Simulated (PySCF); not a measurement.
## Run report: Re⁺, atomic calculation

System: Re⁺, configuration 1s2 2s2 2p6 3s2 3p6 3d10 4s2 4p6 4d10 4f14 5s2 5p6 5d5 6s1, multiplicity 7.
Method: unrestricted HF, cc-pVDZ-PP with ECP60, scalar-relativistic core potential (PySCF).

### Input file
```python
from pyscf import gto, scf, dft, mp, cc
import basis_set_exchange as bse
txt = bse.get_basis("cc-pVDZ-PP", elements=["Re"], fmt="nwchem", header=False)
cut = txt.index("\nECP")
mol = gto.M(atom="Re 0 0 0", charge=1, spin=6, symmetry="D2h",
            basis=gto.basis.parse(txt[:cut]),
            ecp={"Re": gto.basis.parse_ecp(txt[cut:])})
mf = scf.UHF(mol)
mf.irrep_nelec = {'Ag': (4, 1), 'B1g': (1, 0), 'B2g': (1, 0), 'B3g': (1, 0), 'B1u': (1, 1), 'B2u': (1, 1), 'B3u': (1, 1)}
mf.kernel()
```

The script is an equivalent of what the driver set up; the driver computed the properties (radii, ⟨L²⟩, response) afterwards. It also set what the script leaves out: max_cycle = 50, level_shift = 0.1, guess = 1e. It held the occupations shell by shell, which the script's counts by irreducible representation don't always enforce.

Hardware: 1 thread of Arm Neoverse N1, 40 GiB of memory available, shared host.

Launched within a batch (the task file carries these settings):
```bash
OMP_NUM_THREADS=1 python <driver script> TASK.json OUT
```

### Output (extracts)
```
damping factor = 0
level_shift factor = 0.1
DIIS = <class 'pyscf.scf.diis.CDIIS'>
diis_start_cycle = 1
diis_space = 10
diis_damp = 0
SCF conv_tol = 1e-09
SCF conv_tol_grad = None
number electrons alpha = 10  beta = 4
irrep_nelec {'Ag': (4, 1), 'B1g': (1, 0), 'B2g': (1, 0), 'B3g': (1, 0), 'Au': (0, 0), 'B1u': (1, 1), 'B2u': (1, 1), 'B3u': (1, 1)}
alpha HOMO (Ag) = -0.168596422005183  LUMO (B3u) = -0.00421254136111271
  HOMO = -0.168596422005  LUMO = -0.0560843737875  gap/eV = 3.06161
cycle= 1 E= -77.5482835179157  delta_E= -2.84  |g|= 0.431  |ddm|= 12.6
alpha HOMO (Ag) = -0.627859221587468  LUMO (B2u) = -0.0964294630779299
  HOMO = -0.627859221587  LUMO = -0.140254895632  gap/eV = 13.26839
cycle= 2 E= -77.6126826146109  delta_E= -0.0644  |g|= 0.083  |ddm|= 1.35
alpha HOMO (Ag) = -0.588153833425918  LUMO (B2u) = -0.0725749858980984
  HOMO = -0.588153833426  LUMO = -0.114397931948  gap/eV = 12.89155
cycle= 3 E= -77.6156547148176  delta_E= -0.00297  |g|= 0.0165  |ddm|= 0.191
alpha HOMO (Ag) = -0.587963321800813  LUMO (B1u) = -0.0715958019544185
  HOMO = -0.587963321801  LUMO = -0.112856822784  gap/eV = 12.92831
cycle= 4 E= -77.6158413446407  delta_E= -0.000187  |g|= 0.00141  |ddm|= 0.0638
alpha HOMO (Ag) = -0.588166427488508  LUMO (B1u) = -0.0718002668993614
  HOMO = -0.588166427489  LUMO = -0.113092129047  gap/eV = 12.92743
cycle= 5 E= -77.6158430071201  delta_E= -1.66e-06  |g|= 0.000225  |ddm|= 0.00536
alpha HOMO (Ag) = -0.588067130430905  LUMO (B2u) = -0.0717728665109845
  HOMO = -0.588067130431  LUMO = -0.113068350105  gap/eV = 12.92538
cycle= 6 E= -77.6158430853533  delta_E= -7.82e-08  |g|= 5.98e-05  |ddm|= 0.000761
alpha HOMO (Ag) = -0.588050047175637  LUMO (B1u) = -0.0717768718117893
  HOMO = -0.588050047176  LUMO = -0.113075098391  gap/eV = 12.92473
cycle= 7 E= -77.6158430921017  delta_E= -6.75e-09  |g|= 9.74e-06  |ddm|= 0.000213
alpha HOMO (Ag) = -0.588050071202474  LUMO (B3u) = -0.0717786355285224
  HOMO = -0.588050071202  LUMO = -0.113076766734  gap/eV = 12.92468
cycle= 8 E= -77.6158430922886  delta_E= -1.87e-10  |g|= 1.45e-06  |ddm|= 3.68e-05
converged SCF energy = -77.6158430922886  <S^2> = 12.003876  2S+1 = 7.0011075
```

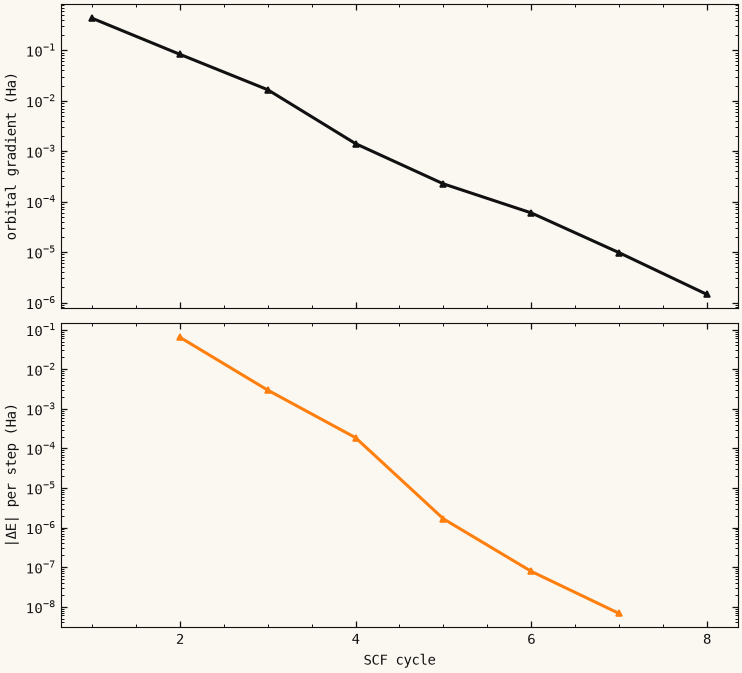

Convergence: orbital gradient and change of the energy from step to step (the smallest changes aren't drawn) against the SCF cycle. The residual falls at every step. It goes from 0.43 to 1.5×10⁻⁶ in 8 steps.

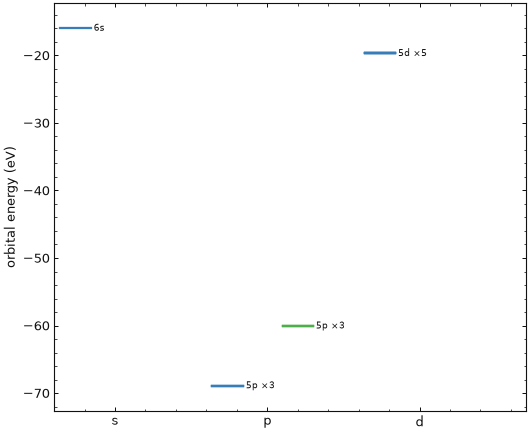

Orbital energies of the mean field, from the top down to −68.9 eV, by angular momentum, α spin at the left of each column and β at the right; ×n counts the orbitals under one label. The highest filled orbital is 6s α at −16.0 eV, the lowest empty one s β at −3.08 eV.

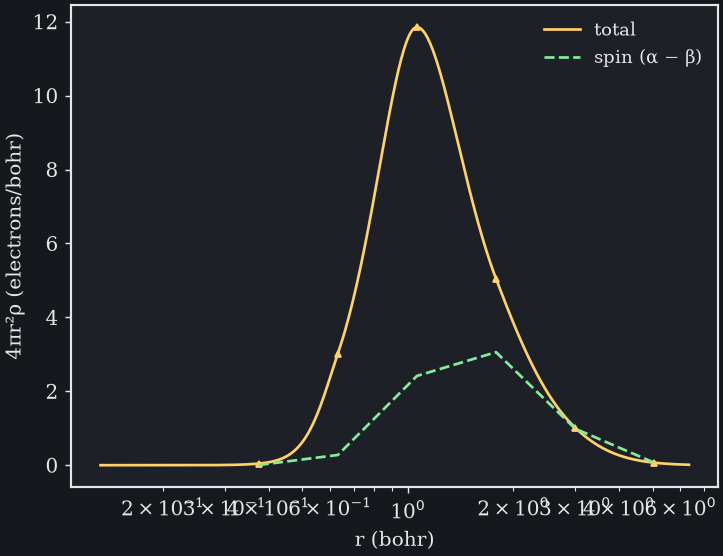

Spherically averaged radial density 4πr²ρ of the mean field (valence electrons alone, under a core potential) and its spin part; markers are the stored points, which are sparse, and the line is a monotone interpolation between them. The largest stored value is 11.9 electrons/bohr at r = 1.1 bohr. Root-mean-square radii of the shells: 5s 1.13, 5p 1.31, 5d 1.97, 6s 3.14 bohr.

### Key numbers

| quantity | value |
| --- | --- |
| outcome | converged |
| total energy (valence electrons, under a core potential) | −77.615843 hartree |
| ⟨S²⟩ | 12.004 |
| SCF iterations | 8 |

### Notes

Limits: level shift left on, which raises the virtual orbital energies.

The PySCF run behind this took 0.27 s of wall time on one thread of Arm Neoverse N1. The machine was shared, so the time is rough. Work shared with other runs, such as the integrals, isn't counted.
